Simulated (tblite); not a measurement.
**C2H6BOSi− (SMILES C#C[BH2-]O[SiH3]): a chain of runs**

We compute a geometry optimisation (GFN2-xTB), then vibrational wavenumbers, then a short trajectory (GFN2-xTB), then energy and one-electron properties (GFN2-xTB) of C2H6BOSi−. 

The calculation is run with tblite 0.8.0.

9 further runs of the same task are left out: 4 that didn't finish, 5 set aside as unsound or not needed.

## (1) Starting point

C2H6BOSi− has 11 atoms, charge -1, and is taken as a singlet. As SMILES, `C#C[BH2-]O[SiH3]`. The coordinates come from a GFN2-xTB relaxation. This is one conformer, not always the lowest. The run starts from this shape.

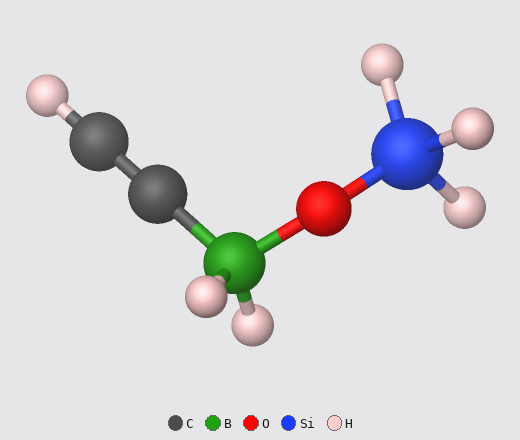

The structure, seen from a chosen angle (carbon dark grey, boron green, oxygen red, silicon blue, hydrogen pink).

## (2) A geometry optimisation at GFN2-xTB (ALPB chcl3) (run 1)

Input file molecule.sdf:

```

     RDKit          3D

 11 10  0  0  0  0  0  0  0  0999 V2000
    1.2853    1.1888    2.0281 C   0  0  0  0  0  0  0  0  0  0  0  0
    0.8264    0.2310    1.4628 C   0  0  0  0  0  0  0  0  0  0  0  0
    0.2191   -1.0210    0.7292 B   0  0  0  0  0  0  0  0  0  0  0  0
    0.0134   -0.7104   -0.7340 O   0  0  0  0  0  0  0  0  0  0  0  0
   -0.8270    0.1661   -1.7058 Si  0  0  0  0  0  4  0  0  0  0  0  0
    1.6922    2.0291    2.5256 H   0  0  0  0  0  0  0  0  0  0  0  0
    0.9960   -1.9562    0.7864 H   0  0  0  0  0  0  0  0  0  0  0  0
   -0.8543   -1.3113    1.2304 H   0  0  0  0  0  0  0  0  0  0  0  0
   -2.3041    0.0184   -1.6177 H   0  0  0  0  0  0  0  0  0  0  0  0
   -0.6012    1.6307   -1.6320 H   0  0  0  0  0  0  0  0  0  0  0  0
   -0.4457   -0.2652   -3.0731 H   0  0  0  0  0  0  0  0  0  0  0  0
  2  1  3  0
  3  2  1  0
  4  3  1  0
  5  4  1  0
  6  1  1  0
  7  3  1  0
  8  3  1  0
  9  5  1  0
 10  5  1  0
 11  5  1  0
M  CHG  1   3  -1
M  END
$$$$
```

Input file run.py:

```python
# GFN2-xTB geometry optimisation
import json
import numpy as np
from tblite.interface import Calculator
from rdkit import Chem
from scipy.optimize import minimize

mol = Chem.MolFromMolFile("molecule.sdf", removeHs=False, sanitize=False)
symbols = [a.GetSymbol() for a in mol.GetAtoms()]
numbers = np.array([a.GetAtomicNum() for a in mol.GetAtoms()])
positions = mol.GetConformer().GetPositions() / 0.5291772

calc = Calculator("GFN2-xTB", numbers, positions, charge=-1, uhf=0)
calc.set("verbosity", 0)
calc.set("accuracy", 0.1)
calc.add("alpb-solvation", "chcl3")
last, frames, energies, grads = [None], [], [], []

def fun(x):
    calc.update(x.reshape(-1, 3))
    last[0] = calc.singlepoint(last[0])
    return float(last[0].get('energy')), last[0].get('gradient').ravel()

def show(x):
    e, g = fun(x)
    frames.append(x.reshape(-1, 3).tolist())
    energies.append(e)
    grads.append(g.reshape(-1, 3).tolist())
    print(f"{len(energies) - 1:4d} {e:16.9f} {np.abs(g).max():12.3e} {np.linalg.norm(g):12.3e}")

print("step      energy/Eh       max grad     grad norm")
show(positions.ravel())
opt = minimize(fun, positions.ravel(), jac=True, method="BFGS", callback=show, options={"gtol": 0.0001, "maxiter": 500})
print("converged:", opt.success, "-", opt.message)
fun(opt.x)
res = last[0]
final = opt.x.reshape(-1, 3)
print("final geometry (angstrom)")
for s, p in zip(symbols, final * 0.529177210903):
    print(f"{s:<2} {p[0]:12.6f} {p[1]:12.6f} {p[2]:12.6f}")
print(f"E(total): {res.get('energy') * 2625.4996:.8f} kJ/mol")
eps = np.atleast_2d(res.get("orbital-energies")) * 27.211386
occ = np.atleast_2d(res.get("orbital-occupations"))
filled = occ.sum(axis=0) if eps.shape[0] == 1 else occ[0]
homo = np.nonzero(filled > 0.5)[0].max()
print(f"HOMO {eps[0, homo]:.4f} eV")
if homo + 1 < eps.shape[1]:
    print(f"LUMO {eps[0, homo + 1]:.4f} eV, gap {eps[0, homo + 1] - eps[0, homo]:.4f} eV")
mu = res.get("dipole") * 2.541746
print(f"|mu|: {np.linalg.norm(mu):.4f} D, components " + " ".join(f"{c:.4f}" for c in mu))
q = res.get("charges")
print("Charges:", " ".join(f"{s}{i + 1}={c:+.4f}" for i, (s, c) in enumerate(zip(symbols, q))))
out = {k: np.asarray(res.get(k)).tolist() for k in ("energy", "gradient", "charges", "dipole", "orbital-energies", "orbital-occupations")}
out.update(symbols=symbols, positions=(positions * 0.529177210903).tolist(), final=final.tolist(), frames=frames, step_energies=energies, grads=grads, success=bool(opt.success))
json.dump(out, open("results.json", "w"))
```

The run is started by

```bash
$ python run.py
```

What it wrote:

```text
step      energy/Eh       max grad     grad norm
   0    -14.674347481    7.386e-03    1.409e-02
   1    -14.674457905    1.769e-03    4.731e-03
   2    -14.674480833    1.567e-03    4.245e-03
   3    -14.674511319    1.562e-03    4.063e-03
   4    -14.674530373    1.272e-03    3.769e-03
   5    -14.674542287    1.106e-03    3.064e-03
   6    -14.674561704    8.651e-04    2.757e-03
   7    -14.674583370    1.146e-03    2.904e-03
   8    -14.674590693    8.351e-04    2.370e-03
   9    -14.674599779    7.807e-04    1.786e-03
  10    -14.674604918    5.967e-04    1.755e-03
  11    -14.674609524    6.083e-04    1.578e-03
  12    -14.674612709    4.624e-04    1.388e-03
  13    -14.674616480    7.804e-04    1.505e-03
  14    -14.674620922    9.111e-04    1.754e-03
  15    -14.674625107    6.591e-04    1.587e-03
[... 47 lines of this table left out ...]
  63    -14.674742331    5.551e-04    1.227e-03
  64    -14.674743896    2.819e-04    7.439e-04
  65    -14.674744691    2.573e-04    5.107e-04
  66    -14.674745060    2.325e-04    5.031e-04
  67    -14.674745498    1.831e-04    4.896e-04
  68    -14.674745923    1.859e-04    4.207e-04
  69    -14.674746212    1.734e-04    2.979e-04
  70    -14.674746328    9.008e-05    1.822e-04
converged: True - Optimization terminated successfully.
final geometry (angstrom)
C      1.256748     1.205384     1.937694
C      0.803726     0.213930     1.429230
B      0.202408    -1.051485     0.717484
O      0.026185    -0.768098    -0.747292
Si    -0.805156     0.186374    -1.669781
H      1.656127     2.070453     2.393020
H      0.969689    -1.998610     0.810990
H     -0.887534    -1.327155     1.210730
H     -2.276121     0.035242    -1.562461
H     -0.544529     1.631301    -1.483043
H     -0.401442    -0.197336    -3.036671
E(total): -38528.54061445 kJ/mol
HOMO -8.6872 eV
LUMO -3.1069 eV, gap 5.5803 eV
|mu|: 3.0335 D, components -0.5141 2.8511 -0.8993
Charges: C1=-0.1627 C2=-0.1495 B3=+0.2829 O4=-0.4848 Si5=+0.4776 H6=+0.0049 H7=-0.2364 H8=-0.2521 H9=-0.1567 H10=-0.1575 H11=-0.1657
```

It took 0.77 s on 1 thread of Arm Neoverse V2, shared host.

The path in brief:

| step | energy from the first frame kept (eV) | largest force (eV/Å) |
| --- | --- | --- |
| 0 | 0.0000 | 0.5487 |
| 3 | -0.0045 | 0.1197 |
| 6 | -0.0058 | 0.0626 |
| 9 | -0.0069 | 0.0493 |
| 12 | -0.0072 | 0.0324 |
| 15 | -0.0076 | 0.0395 |
| 18 | -0.0078 | 0.0455 |
| 21 | -0.0084 | 0.0675 |
| 24 | -0.0089 | 0.0575 |
| 27 | -0.0094 | 0.0305 |
| 30 | -0.0095 | 0.0354 |
| 33 | -0.0097 | 0.0233 |
| 36 | -0.0098 | 0.0272 |
| 39 | -0.0099 | 0.0110 |
| 42 | -0.0100 | 0.0375 |
| 45 | -0.0101 | 0.0178 |
| 48 | -0.0102 | 0.0320 |
| 51 | -0.0104 | 0.0221 |
| 54 | -0.0104 | 0.0181 |
| 57 | -0.0105 | 0.0166 |
| 60 | -0.0105 | 0.0238 |
| 63 | -0.0107 | 0.0325 |
| 66 | -0.0108 | 0.0165 |
| 69 | -0.0108 | 0.0098 |
| 70 | -0.0109 | 0.0047 |

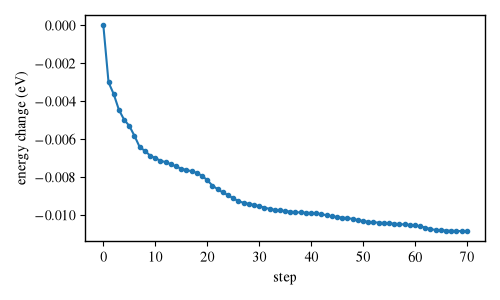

Energy along the run.

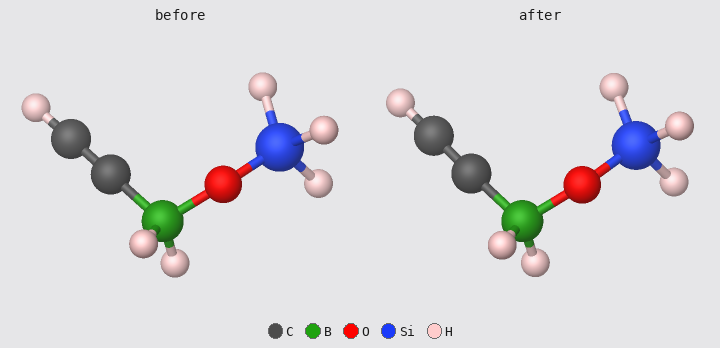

Before and after, at one scale.

After the run. Bond lengths: C1–C2 1.203 Å, C2–B3 1.571 Å, B3–O4 1.502 Å, O4–Si5 1.566 Å, C1–H6 1.056 Å, B3–H7 1.223 Å, B3–H8 1.228 Å, Si5–H9 1.483 Å, Si5–H10 1.480 Å, Si5–H11 1.476 Å. Some angles: C1–C2–B3 177.9°, C2–B3–O4 109.5°, B3–O4–Si5 138.7°, C2–C1–H6 179.4°, C2–B3–H7 110.4°, C2–B3–H8 109.8°, O4–B3–H7 107.1°, O4–B3–H8 109.3°, O4–Si5–H9 115.0°, O4–Si5–H10 115.3°.

## (3) The harmonic vibrations at GFN2-xTB (ALPB chcl3) (run 2)

Input file geom.xyz:

```xyz
11

C      1.256748     1.205384     1.937694
C      0.803726     0.213930     1.429230
B      0.202408    -1.051485     0.717484
O      0.026185    -0.768098    -0.747292
Si    -0.805156     0.186374    -1.669781
H      1.656127     2.070453     2.393020
H      0.969689    -1.998610     0.810990
H     -0.887534    -1.327155     1.210730
H     -2.276121     0.035242    -1.562461
H     -0.544529     1.631301    -1.483043
H     -0.401442    -0.197336    -3.036671
```

Input file calc.py:

```python
"""GFN2-xTB harmonic vibrations"""
import json
import numpy as np
from tblite.interface import Calculator
from tblite.interface import symbols_to_numbers
from ase.data import atomic_masses

symbols = list(map(str, np.loadtxt("geom.xyz", skiprows=2, usecols=0, dtype=str, ndmin=1)))
numbers = np.array(symbols_to_numbers(symbols))
positions = np.loadtxt("geom.xyz", skiprows=2, usecols=(1, 2, 3), ndmin=2) / 0.52917721

xtb = Calculator("GFN2-xTB", numbers, positions, charge=-1, uhf=0)
xtb.set("verbosity", 0)
xtb.set("accuracy", 0.01)
xtb.add("alpb-solvation", "chcl3")
result = xtb.singlepoint()
h = 0.01  # bohr
n = positions.size
H, D = np.zeros((n, n)), np.zeros((n, 3))
for a in range(n):
    g, d = [], []
    for sign in (1, -1):
        x = positions.ravel().copy()
        x[a] += sign * h
        xtb.update(x.reshape(-1, 3))
        y = xtb.singlepoint()
        g.append(y.get('gradient').ravel())
        d.append(y.get('dipole'))
    H[a], D[a] = (g[0] - g[1]) / (2 * h), (d[0] - d[1]) / (2 * h)
mass = np.repeat(atomic_masses[numbers], 3)
H = (H + H.T) / 2 / np.sqrt(np.outer(mass, mass))
# project out translations and rotations
com = positions - atomic_masses[numbers] @ positions / atomic_masses[numbers].sum()
T = [np.tile(v, len(numbers)) for v in np.eye(3)] + [np.cross(com, v).ravel() for v in np.eye(3)]
U, sv, _ = np.linalg.svd((np.array(T) * np.sqrt(mass)).T)
Q = U[:, (sv > 1e-3 * sv.max()).sum():]
w, V = np.linalg.eigh(Q.T @ H @ Q)
freq = np.sign(w) * np.sqrt(np.abs(w)) * 5140.487
inten = (((Q @ V).T / np.sqrt(mass)) @ D) ** 2
inten = inten.sum(axis=1) * 974.88
print(f"E = {result.get('energy'):.8f} Eh, max gradient {np.abs(result.get('gradient')).max():.2e} Eh/bohr")
print("mode   frequency/cm^-1   IR/(km/mol)")
for i, (v, s) in enumerate(zip(freq, inten), 1):
    print(f"{i:4d} {v:14.2f} {s:14.3f}")
zpe = freq[freq > 0].sum() / 2 / 219474.63
print(f"imaginary modes: {(freq < -10).sum()}, zero-point energy {zpe:.6f} Eh = {zpe * 27.211386:.4f} eV")
out = {k: np.asarray(result.get(k)).tolist() for k in ("energy", "gradient", "charges", "dipole", "orbital-energies", "orbital-occupations")}
out.update(symbols=symbols, positions=(positions * 0.529177210903).tolist(), frequencies=freq.tolist(), intensities=inten.tolist(), zpe=zpe)
json.dump(out, open("results.json", "w"))
```

The run is started by

```bash
$ python calc.py
```

What it wrote:

```text
E = -14.67474633 Eh, max gradient 9.01e-05 Eh/bohr
mode   frequency/cm^-1   IR/(km/mol)
   1          47.24          1.368
   2          86.63          0.424
   3         139.94          0.995
   4         173.08          0.020
   5         230.69          2.488
   6         425.79          2.239
   7         593.03         34.178
   8         614.04          4.082
   9         617.65        117.376
  10         653.70         62.914
  11         678.27        164.696
  12         786.24        266.163
  13         807.49          4.940
  14         831.84        286.719
  15         847.51         46.616
  16         855.81        451.200
  17         974.48         20.319
  18        1060.50        733.999
  19        1152.55        271.240
  20        1210.27        159.149
  21        2016.09        523.257
  22        2041.03        759.149
  23        2058.58        764.861
  24        2122.20        427.525
  25        2158.44        462.238
  26        2212.74         34.483
  27        3287.51         79.495
imaginary modes: 0, zero-point energy 0.065345 Eh = 1.7781 eV
```

Wall time 0.4 s (1 thread of Arm Neoverse V2, shared host).

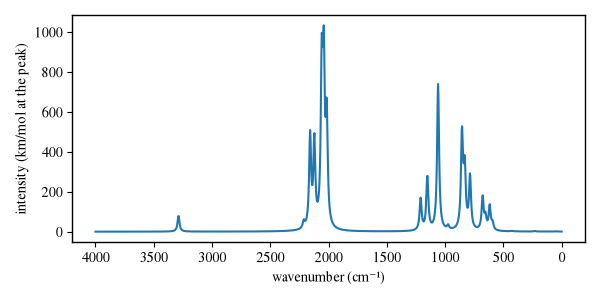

Harmonic infrared spectrum, unscaled, lines broadened by 10 cm⁻¹.

## (4) A short trajectory at GFN2-xTB (ALPB chcl3, coupling 0.01 1/fs, Andersen dynamics, md temperature 400 K, start temperature 200 K) (run 3)

Input file molecule.xyz:

```xyz
11

C      1.256748     1.205384     1.937694
C      0.803726     0.213930     1.429230
B      0.202408    -1.051485     0.717484
O      0.026185    -0.768098    -0.747292
Si    -0.805156     0.186374    -1.669781
H      1.656127     2.070453     2.393020
H      0.969689    -1.998610     0.810990
H     -0.887534    -1.327155     1.210730
H     -2.276121     0.035242    -1.562461
H     -0.544529     1.631301    -1.483043
H     -0.401442    -0.197336    -3.036671
```

Input file calc.py:

```python
import json
import numpy as np
from ase.io import read
from tblite.ase import TBLite
from ase.units import kcal, mol as mol_
from ase.units import Debye
from ase import units
from ase.md.velocitydistribution import MaxwellBoltzmannDistribution, Stationary, ZeroRotation
from ase.md.andersen import Andersen

system = read("molecule.xyz")
start = system.get_positions()

system.calc = TBLite(
    method="GFN2-xTB",
    charge=-1,
    solvation=("alpb", "chcl3"),
    verbosity=0,
)
MaxwellBoltzmannDistribution(system, temperature_K=200, rng=np.random.default_rng(93))
Stationary(system)
ZeroRotation(system)
dyn = Andersen(system, timestep=1.0 * units.fs, temperature_K=400, andersen_prob=0.01, rng=np.random.RandomState(93), trajectory="md.traj", logfile="-", loginterval=20)
dyn.run(200)
print(f"Potential energy: {system.get_potential_energy() / (kcal / mol_):.6f} kcal/mol")
print(f"Dipole: {np.linalg.norm(system.get_dipole_moment()) / Debye:.4f} D")
for a, q in zip(system, system.get_charges()):
    print(f"{a.symbol}{a.index + 1} {q:+.4f}")
print("Final positions (angstrom):")
for a in system:
    print(f"{a.symbol:<2} {a.x:12.6f} {a.y:12.6f} {a.z:12.6f}")
json.dump(dict(energy=system.get_potential_energy(), forces=system.get_forces().tolist(), dipole=system.get_dipole_moment().tolist(), charges=system.get_charges().tolist(),
               symbols=system.get_chemical_symbols(), start=start.tolist(), final=system.positions.tolist()), open("results.json", "w"))
```

The run is started by

```bash
$ python calc.py
```

What it wrote:

```text
Time[ps]      Etot[eV]     Epot[eV]     Ekin[eV]    T[K]
0.0000        -399.0624    -399.3202       0.2578   181.3
0.0200        -398.9576    -399.1852       0.2276   160.0
0.0400        -398.9871    -399.1735       0.1864   131.1
0.0600        -398.7760    -399.1032       0.3272   230.1
0.0800        -398.7746    -399.1798       0.4052   285.0
0.1000        -398.7794    -399.1365       0.3571   251.2
0.1200        -398.7901    -399.0983       0.3082   216.8
0.1400        -398.7487    -399.0868       0.3382   237.8
0.1600        -398.7595    -399.1406       0.3811   268.1
0.1800        -398.6637    -398.9953       0.3316   233.2
0.2000        -398.6532    -399.0425       0.3894   273.9
Potential energy: -9202.139592 kcal/mol
Dipole: 2.7331 D
C1 -0.1704
C2 -0.1644
B3 +0.2781
O4 -0.4753
Si5 +0.4836
H6 +0.0008
H7 -0.2339
H8 -0.2298
H9 -0.1420
H10 -0.1917
H11 -0.1550
Final positions (angstrom):
C      0.893058     1.025555     2.244801
C      0.445443     0.127554     1.541501
B     -0.236675    -1.076543     0.702077
O     -0.035980    -0.814838    -0.749209
Si    -0.303698     0.320246    -1.827276
H      1.149843     1.842834     2.854942
H      0.154555    -2.179616     1.026850
H     -1.385389    -0.990597     0.911607
H     -1.659068     0.907174    -1.959453
H      0.669431     1.583947    -1.877104
H     -0.086546    -0.497211    -3.037647
```

It took 1.2 s on 1 thread of Arm Neoverse V2, shared host.

Steps, from the record of the run:

| step | potential energy change (eV) | largest force (eV/Å) | temperature (K) |
| --- | --- | --- | --- |
| 0 | 0.0000 | 0.0047 | 181 |
| 20 | 0.1350 | 1.5913 | 160 |
| 40 | 0.1467 | 1.3398 | 131 |
| 60 | 0.2170 | 1.7404 | 230 |
| 80 | 0.1404 | 1.5794 | 285 |
| 100 | 0.1837 | 1.2295 | 251 |
| 120 | 0.2219 | 1.3814 | 217 |
| 140 | 0.2333 | 2.4532 | 238 |
| 160 | 0.1796 | 0.8172 | 268 |
| 180 | 0.3249 | 2.6833 | 233 |
| 200 | 0.2776 | 2.4467 | 274 |

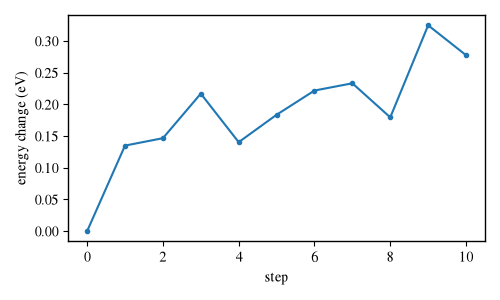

Energy along the run.

## (5) Energy and one-electron properties at GFN2-xTB (run 4)

geom.xyz is that of step 3.

Input file calc.py:

```python
# GFN2-xTB solvation energies
import json
import numpy as np
from tblite.interface import Calculator
from tblite.interface import symbols_to_numbers

symbols = list(map(str, np.loadtxt("geom.xyz", skiprows=2, usecols=0, dtype=str, ndmin=1)))
numbers = np.array(symbols_to_numbers(symbols))
positions = np.loadtxt("geom.xyz", skiprows=2, usecols=(1, 2, 3), ndmin=2) / 0.5291772

def energy(solvent=None):
    calc = Calculator("GFN2-xTB", numbers, positions, charge=-1, uhf=0)
    calc.set("verbosity", 0)
    if solvent:
        calc.add("gbsa-solvation", solvent)
    return calc.singlepoint()

sp = energy()
solvents = ["dmso", "cs2", "thf", "benzene", "water", "acetone"]
runs = [energy(s) for s in solvents]
print(f"gas phase: E = {sp.get('energy'):.8f} Eh, dipole {np.linalg.norm(sp.get('dipole')) * 2.541746:.3f} D")
print("solvent          dG(solv)/kJ/mol   dipole/D")
for s, x in zip(solvents, runs):
    print(f"{s:<14} {(x.get('energy') - sp.get('energy')) * 2625.4996:12.4f} {np.linalg.norm(x.get('dipole')) * 2.541746:12.3f}")
out = {k: np.asarray(sp.get(k)).tolist() for k in ("energy", "gradient", "charges", "dipole", "orbital-energies", "orbital-occupations")}
out.update(symbols=symbols, positions=(positions * 0.529177210903).tolist(), state_energies=[float(x.get("energy")) for x in runs], state_dipoles=[float(np.linalg.norm(x.get("dipole"))) for x in runs])
json.dump(out, open("results.json", "w"))
```

The run is started by

```bash
$ python calc.py
```

What it wrote:

```text
gas phase: E = -14.60100802 Eh, dipole 2.574 D
solvent          dG(solv)/kJ/mol   dipole/D
dmso              -250.1315        3.498
cs2               -151.6438        2.876
thf               -231.4061        3.402
benzene           -204.4646        3.099
water             -234.0499        3.473
acetone           -239.6567        3.421
```

Run time: 0.16 s. Hardware: 1 thread of Arm Neoverse V2, shared host.

Atomic charges (e):

| atom | Mulliken |
| --- | --- |
| C1 | -0.165 |
| C2 | -0.135 |
| B3 | +0.277 |
| O4 | -0.443 |
| Si5 | +0.469 |
| H6 | -0.022 |
| H7 | -0.219 |
| H8 | -0.234 |
| H9 | -0.173 |
| H10 | -0.169 |
| H11 | -0.188 |

## (6) Outcome

```
                                           quantity         value
           run 1, GFN2-xTB: total energy at the end  -14.67475 Eh
                       run 1, GFN2-xTB: HOMO energy      -8.69 eV
                       run 1, GFN2-xTB: LUMO energy      -3.11 eV
                     run 1, GFN2-xTB: HOMO–LUMO gap       5.58 eV
          run 2, GFN2-xTB: largest force on an atom    0.005 eV/Å
        run 2, GFN2-xTB: lowest harmonic wavenumber       47 cm⁻¹
       run 2, GFN2-xTB: highest harmonic wavenumber     3288 cm⁻¹
                 run 2, GFN2-xTB: zero-point energy  171.6 kJ/mol
run 3, GFN2-xTB: potential energy of the last frame  -14.66454 Eh
                      run 4, GFN2-xTB: total energy  -14.60101 Eh
                       run 4, GFN2-xTB: HOMO energy      -4.98 eV
                       run 4, GFN2-xTB: LUMO energy       0.35 eV
                     run 4, GFN2-xTB: HOMO–LUMO gap       5.33 eV
          run 4, GFN2-xTB: largest force on an atom    0.595 eV/Å
   energy change from gas to solvent at fixed shape     -2.007 eV
```

In words: The solvent model (ALPB, chcl3) lowers the energy by 2.01 eV (−46 kcal/mol) at the same shape. The largest force (run 4, GFN2-xTB) is 0.59 eV/Å: the shape isn't a stationary point for this species at this level. The optimisation (run 1, GFN2-xTB) took 70 steps and changed the energy by -0.011 eV. Mulliken charges (run 1, GFN2-xTB) run from -0.48 on O4 to +0.48 on Si5. All 27 modes (run 2, GFN2-xTB) are real, so the shape is a minimum at this level. Mulliken charges (run 2, GFN2-xTB) run from -0.48 on O4 to +0.48 on Si5. The run spans only 200 fs, so it is not equilibrated: the temperature averages 247 K over its second half, against 181 K at the start.
